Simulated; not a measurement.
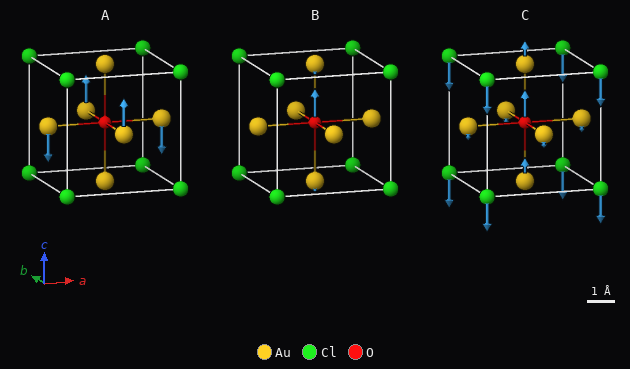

Three optical modes of a crystal of Au₃ClO (a generated structure) at the zone centre, in no order (one member of each degenerate set). The blue arrows are the displacements of the atoms (eigenvector over the root of the mass), of arbitrary overall length and sign. Style: ball-and-stick. Shown: the cell of the calculation, slightly off an axis. Only the shorter bonds are drawn.

Theory: DFT PBE, scalar-relativistic, plane waves, PAW. (plane-wave cutoff 420 eV; k-point mesh 8 × 8 × 8; occupations fermi dirac; smearing width 0.15 eV; no spin polarisation)

The frequencies depend somewhat on the k-mesh and the smearing.

Order them from the lowest to the highest frequency (imaginary ones first).

C (108i cm⁻¹), A (35i cm⁻¹), B (285 cm⁻¹). C, T₁u: All motion is along c; the kinetic energy is shared as Au 62 %, Cl 27 %, O 11 %. A, T₂u: The Cl and O atoms stay at rest; all motion is along c; atoms of one kind move against one another, with no net shift of their sublattice. B, T₁u: The Cl atoms hardly move; all motion is along c; it stretches the shortest Au–O bonds (2.28 Å); the kinetic energy is shared as O 82 %, Au 18 %. The crystal is metallic in this run.

Time and hardware: the PBE phonon run behind this took 4.7 min on one thread (processor not recorded). The program was a development build.
